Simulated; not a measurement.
# Electron bands of puckered GeS bilayer

Puckered GeS bilayer; a = 4.245 Å and b = 3.706 Å in the plane. The bands below were computed with PBE (a plane-wave cutoff of 420 eV and 10 × 12 × 1 k-points). Zero is the top of the valence band.

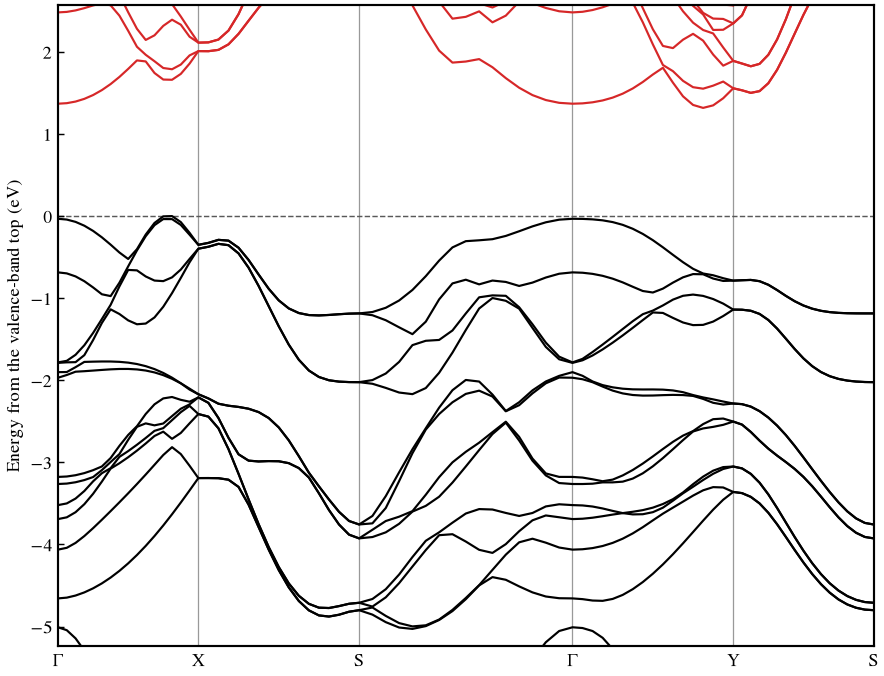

On the lines shown, the highest filled state is between X and Γ (about 19 % of the way from X), the lowest empty one between Y and Γ (about 19 % of the way from Y). That makes an indirect gap of 1.32 eV. Vertical transitions start at 1.40 eV, at Γ. PBE as a rule gives too small a gap, so the measured one is probably larger. Spin–orbit coupling isn't included.

Measured cost: 2.8 min on 4 threads of Intel Xeon at 2.50GHz (Skylake/Cascade Lake), shared host (SCF, bands and DOS, PBE-D3(BJ), GeS, 8 atoms, k-mesh 10×12×1, cutoff 420 eV).
